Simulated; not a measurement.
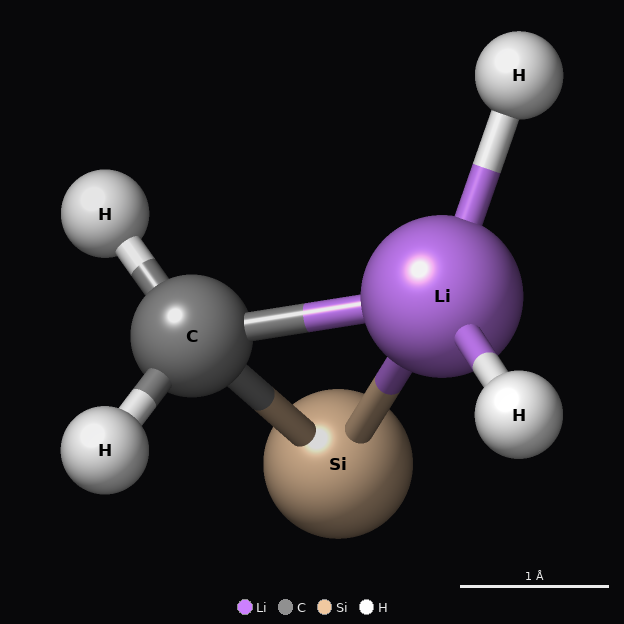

The picture shows the input geometry.

The calculation was set up as follows.

```yaml
crystal:
  periodic: [false, false, false]
  atoms:
    - {symbol: Li, position_ang: [0.465798, 0.124288, 0.800522]}
    - {symbol: C, position_ang: [-0.292129, -0.087867, -0.808200]}
    - {symbol: Si, position_ang: [-1.942756, -0.396837, 0.416055]}
    - {symbol: H, position_ang: [-0.120957, -1.003983, -1.371280]}
    - {symbol: H, position_ang: [-0.498845, 0.782419, -1.429085]}
    - {symbol: H, position_ang: [0.971964, 1.582749, 1.181029]}
    - {symbol: H, position_ang: [1.513340, -0.978710, 1.263288]}
basis:
  gaussian: {orbitals: def2-SVP}
magnetization: {spin_polarized: true, initial_magnetization: 1}
hamiltonian: {xc: pbe, dispersion: d4}
relax: {f_tol: 0.03, max_steps: 250}
```

It was started with:

```sh
dft run in.yaml --threads 2 --pin off --events-out ev --progress --plain --max-ram 4352MiB
```

What the program printed (its end):

```
mean field -9171.91010853 eV, -337.0614795445 hartree, gradient 2.2e-5 eV, S^2 0.756164; 1 other end points of the search recorded, 0 dependent functions left out
the calculation of the forces begins
reference -9171.91018243 eV, -337.0614822602 hartree; 14, 13 occupied and 47, 48 virtual orbitals, 722 factors
Total energy: -9172.01356624 eV, -337.0652815452 hartree
Atom 0 at     0.196811     0.961608     0.611344 Å, force     0.006872     0.002101     0.002412 eV/Å
Atom 1 at    -0.681963    -0.071497    -0.950490 Å, force    -0.007464    -0.001540    -0.004321 eV/Å
Atom 2 at    -1.579365    -0.783244     0.429193 Å, force     0.007769     0.006133    -0.015973 eV/Å
Atom 3 at     0.435175    -0.042004    -1.094270 Å, force    -0.011663    -0.002315     0.002627 eV/Å
Atom 4 at    -1.166717     0.168653    -1.919250 Å, force     0.007620    -0.005896     0.018013 eV/Å
Atom 5 at     1.766717     0.114444     1.406191 Å, force     0.003224     0.009234     0.002578 eV/Å
Atom 6 at     1.125757    -0.325900     1.569611 Å, force    -0.006358    -0.007717    -0.005336 eV/Å
Dipole moment:     0.743292     0.690267     0.204815 e Å
```

The run behind this (7 atoms in its input) took 79 s of wall time on 2 threads of Arm Neoverse V1. The host was shared with other jobs. The program was a development build.
